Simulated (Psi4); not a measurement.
BH4 (charge −1): geometry relaxation (part 1 of 3)

BH4, charge −1, SMILES [BH4-], computed with B3LYP/pcseg-1, RKS, dispersion D3(BJ) (Psi4 1.11).

The geometry comes from this level: GFN2-xTB (4 decimals).

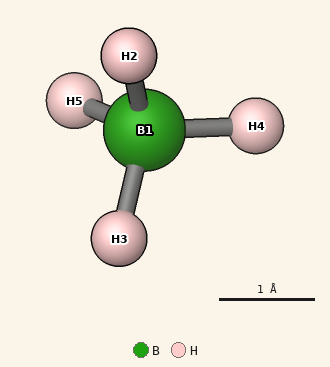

*The starting structure (ball-and-stick view, seen at a tilt; atoms are numbered from 1 in the order of the input).*

**The input (calc.py)**
```python
import psi4
from rdkit import Chem

psi4.set_memory('1600 MB')
psi4.set_num_threads(1)
psi4.set_output_file('psi4.out', False)

rd = Chem.SDMolSupplier('bh4.sdf', removeHs=False, sanitize=False)[0]
xyz = rd.GetConformer().GetPositions()
atoms = '\n'.join(f'{a.GetSymbol()} {x:.4f} {y:.4f} {z:.4f}' for a, (x, y, z) in zip(rd.GetAtoms(), xyz))
m = psi4.geometry('-1 1\n' + atoms + '')

psi4.set_options({
    'basis': 'pcseg-1',
    'geom_maxiter': 60,
})

e_tot, wfn = psi4.optimize("B3LYP-D3(BJ)", return_wfn=True)
print(f'total energy {e_tot:.8f} hartree = {e_tot * 27.211386:.5f} eV')
m.save_xyz_file('final.xyz', False)
```

**File bh4.sdf**
```

     RDKit          3D

  5  4  0  0  0  0  0  0  0  0999 V2000
    0.0001    0.0002   -0.0001 B   0  0  0  0  0  0  0  0  0  0  0  0
    0.6837    0.9970    0.2177 H   0  0  0  0  0  0  0  0  0  0  0  0
    0.7263   -0.9885   -0.0671 H   0  0  0  0  0  0  0  0  0  0  0  0
   -0.6004    0.1397   -1.0634 H   0  0  0  0  0  0  0  0  0  0  0  0
   -0.8097   -0.1484    0.9129 H   0  0  0  0  0  0  0  0  0  0  0  0
  2  1  1  0
  3  1  1  0
  4  1  1  0
  5  1  1  0
M  CHG  1   1  -1
M  END
$$$$
```

Command:
```bash
python calc.py
```

**What the program printed**
```
Psi4 1.11 release

gradient() will perform analytic gradient computation.

   => Loading Basis Set <=

    Name: PCSEG-1
    Role: ORBITAL
    Keyword: BASIS

   => B3LYP-D3(BJ): Empirical Dispersion <=

        s6 =       1.000000
        s8 =       1.988900
        a1 =       0.398100
        a2 =       4.421100

         ---------------------------------------------------------
                                   SCF
                              RKS Reference
                        1 Threads,   1525 MiB Core
         ---------------------------------------------------------

  ==> Geometry <==

    Molecular point group: c1
    Full point group: C1

    Geometry (in Angstrom), charge = -1, multiplicity = 1:

       Center              X                  Y                   Z               Mass
    ------------   -----------------  -----------------  -----------------  -----------------
         B            0.000033503473     0.000067006945    -0.000033503473    11.009305360000
         H            0.683633503473     0.996867006945     0.217766496527     1.007825032230
         H            0.726233503473    -0.988632993055    -0.067033503473     1.007825032230
         H           -0.600466496527     0.139567006945    -1.063333503473     1.007825032230
         H           -0.809766496527    -0.148532993055     0.912966496527     1.007825032230

  Running in c1 symmetry.

  Rotational constants: A =      4.15722  B =      4.15337  C =      4.15173 [cm^-1]
  Rotational constants: A = 124630.21370  B = 124515.04205  C = 124465.81889 [MHz]
  Nuclear repulsion =   10.195175061261082

  Charge       = -1
  Multiplicity = 1
  Electrons    = 10
  Nalpha       = 5
  Nbeta        = 5

  ==> Algorithm <==

  SCF Algorithm Type is DF.
  DIIS enabled.
  MOM disabled.
  Fractional occupation disabled.
  Guess Type is SAD.
  Energy threshold   = 1.00e-08
  Density threshold  = 1.00e-08
  Integral threshold = 1.00e-12

  ==> Primary Basis <==

  Basis Set: PCSEG-1
    Blend: PCSEG-1
    Number of shells: 18
    Number of basis functions: 34
    Number of Cartesian functions: 35
    Spherical Harmonics?: true
    Max angular momentum: 2

  ==> DFT Potential <==

   => LibXC <=

    Version 7.1.2

   => Composite Functional: B3LYP-D3BJ2B <=

    B3LYP-d3bj2b Hyb-GGA Exchange-Correlation Functional

    Deriv               =              1
    GGA                 =           TRUE
    Meta                =          FALSE

    Exchange Hybrid     =           TRUE
    MP2 Hybrid          =          FALSE

   => Exchange Functionals <=

    0.0800   Slater exchange
    0.7200         Becke 88

   => Exact (HF) Exchange <=

    0.2000               HF

   => Correlation Functionals <=

    0.1900   Vosko, Wilk & Nusair (VWN5_RPA)
    0.8100   Lee, Yang & Parr

   => LibXC Density Thresholds  <==

    XC_HYB_GGA_XC_B3LYP:  1.00E-15

   => Molecular Quadrature <=

    Radial Scheme          =       TREUTLER
    Pruning Scheme         =           NONE
    Nuclear Scheme         =       TREUTLER

    Blocking Scheme        =         OCTREE
    BS radius alpha        =              1
    Pruning alpha          =              1
    Radial Points          =             75
    Spherical Points       =            302
    Total Points           =         109644
    Total Blocks           =            875
    Max Points             =            256
    Max Functions          =             34
    Weights Tolerance      =       1.00E-15

   => Loading Basis Set <=

    Name: (PCSEG-1 AUX)
    Role: JKFIT
    Keyword: DF_BASIS_SCF

  ==> Integral Setup <==

  DFHelper Memory: AOs need 0.002 GiB; user supplied 1.012 GiB.
  SCF_SUBTYPE=INCORE selected. In-core MEM_DF algorithm will be used.
  Using in-core AOs.

  ==> MemDFJK: Density-Fitted J/K Matrices <==

    J tasked:                   Yes
    K tasked:                   Yes
    wK tasked:                   No
    Memory [MiB]:              1035
    Algorithm:                 Core
    Schwarz Cutoff:           1E-12
    Mask sparsity (%):       0.0000
    Fitting Condition:        1E-10

   => Auxiliary Basis Set <=

  Basis Set: (PCSEG-1 AUX)
    Blend: DEF2-UNIVERSAL-JKFIT
    Number of shells: 49
    Number of basis functions: 147
    Number of Cartesian functions: 169
    Spherical Harmonics?: true
    Max angular momentum: 4

  Cached 100.0% of DFT collocation blocks in 0.106 [GiB].

  Minimum eigenvalue in the overlap matrix is 1.0293770385E-02.
  Reciprocal condition number of the overlap matrix is 2.1504697426E-03.
    Using symmetric orthogonalization.

  ==> Pre-Iterations <==

  SCF Guess: Superposition of Atomic Densities via on-the-fly atomic UHF (no occupation information).

   -------------------------
    Irrep   Nso     Nmo
   -------------------------
     A         34      34
   -------------------------
    Total      34      34
   -------------------------

  ==> Iterations <==

                           Total Energy        Delta E     RMS |[F,P]|

   @DF-RKS iter SAD:   -26.68693737238640   -2.66869e+01   0.00000e+00
   @DF-RKS iter   1:   -26.98263797544899   -2.95701e-01   1.70949e-02 DIIS/ADIIS
   @DF-RKS iter   2:   -26.98531668356869   -2.67871e-03   1.65540e-02 DIIS/ADIIS
   @DF-RKS iter   3:   -27.25944312663047   -2.74126e-01   3.81387e-04 DIIS/ADIIS
   @DF-RKS iter   4:   -27.25958162703437   -1.38500e-04   4.09943e-05 DIIS
   @DF-RKS iter   5:   -27.25958339630351   -1.76927e-06   3.41868e-06 DIIS
   @DF-RKS iter   6:   -27.25958340631784   -1.00143e-08   2.26873e-07 DIIS
   @DF-RKS iter   7:   -27.25958340636919   -5.13545e-11   1.19048e-08 DIIS
   @DF-RKS iter   8:   -27.25958340636930   -1.06581e-13   2.93557e-09 DIIS
  Energy and wave function converged.

  ==> Post-Iterations <==

   Electrons on quadrature grid:
      Ntotal   =    9.9999966522 ; deviation = -3.348e-06

    Orbital Energies [Eh]
    ---------------------

    Doubly Occupied:

       1A     -6.437198     2A     -0.249059     3A     -0.054800
       4A     -0.054740     5A     -0.054579

    Virtual:

       6A      0.295693     7A      0.339634     8A      0.339717
       9A      0.339790    10A      0.470070    11A      0.470171
      12A      0.470225    13A      0.852855    14A      0.868748
      15A      0.869013    16A      0.869412    17A      0.912717
      18A      1.520261    19A      1.520485    20A      1.919164
      21A      1.919845    22A      1.920223    23A      2.101968
      24A      2.102061    25A      2.102109    26A      2.520316
      27A      2.520651    28A      2.520912    29A      2.772768
      30A      2.773313    31A      2.969241    32A      3.353073
      33A      3.354239    34A      3.355013

    Final Occupation by Irrep:
              A
    DOCC [     5 ]
    NA   [     5 ]
    NB   [     5 ]

  @DF-RKS Final Energy:   -27.25958340636930

   => Energetics <=

    Nuclear Repulsion Energy =             10.1951750612610823
    One-Electron Energy =                 -57.8554731528668000
    Two-Electron Energy =                  25.0487879366159554
    DFT Exchange-Correlation Energy =      -4.6459822240398596
    Empirical Dispersion Energy =          -0.0020910273396772
    VV10 Nonlocal Energy =                  0.0000000000000000
    Total Energy =                        -27.2595834063692983

Computation Completed

Properties will be evaluated at   0.000000,   0.000000,   0.000000 [a0]

Properties computed using the SCF density matrix

 Multipole Moments:

 ------------------------------------------------------------------------------------
     Multipole            Electronic (a.u.)      Nuclear  (a.u.)        Total (a.u.)
 ------------------------------------------------------------------------------------

 L = 1.  Multiply by 2.5417464519 to convert [e a0] to [Debye]
 Dipole X            :          0.0015007           -0.0003751            0.0011257
 Dipole Y            :          0.0013016           -0.0007501            0.0005515
 Dipole Z            :         -0.0005475            0.0003751           -0.0001725
 Magnitude           :                                                    0.0012653

 ------------------------------------------------------------------------------------

	total time  =          3 seconds =       0.05 minutes

         ------------------------------------------------------------
                                   SCF GRAD
         ------------------------------------------------------------

  ==> Geometry <==

    Molecular point group: c1
    Full point group: C1

    Geometry (in Angstrom), charge = -1, multiplicity = 1:

       Center              X                  Y                   Z               Mass
    ------------   -----------------  -----------------  -----------------  -----------------
         B            0.000033503473     0.000067006945    -0.000033503473    11.009305360000
         H            0.683633503473     0.996867006945     0.217766496527     1.007825032230
         H            0.726233503473    -0.988632993055    -0.067033503473     1.007825032230
         H           -0.600466496527     0.139567006945    -1.063333503473     1.007825032230
         H           -0.809766496527    -0.148532993055     0.912966496527     1.007825032230

  Nuclear repulsion =   10.195175061261082

  ==> Basis Set <==

  Basis Set: PCSEG-1
    Blend: PCSEG-1
    Number of shells: 18
    Number of basis functions: 34
    Number of Cartesian functions: 35
    Spherical Harmonics?: true
    Max angular momentum: 2

  ==> DFJKGrad: Density-Fitted SCF Gradients <==

    Gradient:                    1
    J tasked:                  Yes
    K tasked:                  Yes
    wK tasked:                  No
    Integrals threads:           1
    Memory [MiB]:             1144
    Schwarz Cutoff:          1E-12
    Fitting Condition:       1E-10

   => Auxiliary Basis Set <=

  Basis Set: (PCSEG-1 AUX)
    Blend: DEF2-UNIVERSAL-JKFIT
    Number of shells: 49
    Number of basis functions: 147
    Number of Cartesian functions: 169
    Spherical Harmonics?: true
    Max angular momentum: 4

   => Molecular Quadrature <=

    Radial Scheme          =       TREUTLER
    Pruning Scheme         =           NONE
    Nuclear Scheme         =       TREUTLER

    Blocking Scheme        =         OCTREE
    BS radius alpha        =              1
    Pruning alpha          =              1
    Radial Points          =             75
    Spherical Points       =            302
    Total Points           =         109644
    Total Blocks           =            875
    Max Points             =            256
    Max Functions          =             34
    Weights Tolerance      =       1.00E-15

  -Total Gradient:
     Atom            X                  Y                   Z
    ------   -----------------  -----------------  -----------------
       1        0.000317996211     0.000158711143    -0.000051374106
       2       -0.003985050419    -0.005767652744    -0.001256988577
       3       -0.004155981490     0.005596427447     0.000386037840
       4        0.003371311364    -0.000770509788     0.005824334609
       5        0.004452967391     0.000783321157    -0.004901393412

	total time  =          0 seconds =       0.00 minutes

    			-----------------------------------------

    			 OPTKING 3.0: for geometry optimizations

    			        with contributions from

    			-----------------------------------------

	                            ===> Fragment 1 <==

	 Z (Atomic Numbers)          Masses                          Geom
	       5.000000            11.009305          0.00006331  0.00012662 -0.00006331
	       1.000000             1.007825          1.29188009  1.88380563  0.41151904
	       1.000000             1.007825          1.37238242 -1.86824560 -0.12667496
	       1.000000             1.007825         -1.13471723  0.26374342 -2.00940910
	       1.000000             1.007825         -1.53023690 -0.28068668  1.72525664

	 - Coordinate -           - BOHR/RAD -       - ANG/DEG -
	 R(1,2)           =         2.320870           1.228151
	 R(1,3)           =         2.321660           1.228570
	 R(1,4)           =         2.322647           1.229092
	 R(1,5)           =         2.323231           1.229401
	 B(2,1,3)         =         1.911155         109.501106
	 B(2,1,4)         =         1.910538         109.465766
	 B(2,1,5)         =         1.910321         109.453329
	 B(3,1,4)         =         1.910229         109.448039
	 B(3,1,5)         =         1.909832         109.425307
	 B(4,1,5)         =         1.911725         109.533785
	 O(2,1,3,4)       =         0.955092          54.722767
	 O(2,1,3,5)       =        -0.955508         -54.746553
	 O(2,1,4,5)       =         0.955178          54.727662
	 O(3,1,2,4)       =        -0.955247         -54.731621
	 O(3,1,2,5)       =         0.955752          54.760549
	 O(3,1,4,5)       =        -0.955977         -54.773443
	 O(4,1,2,3)       =         0.955556          54.749306
	 O(4,1,2,5)       =        -0.954476         -54.687426
	 O(4,1,3,5)       =         0.955029          54.719158
	 O(5,1,2,3)       =        -0.956170         -54.784478
	 O(5,1,2,4)       =         0.954584          54.693630
	 O(5,1,3,4)       =        -0.955227         -54.730498
```

The Psi4 run behind this (5 atoms in its input) took 6.9 s on one thread of AMD EPYC 9R45 (Zen 5). The host was shared with other jobs, which can slow a run.
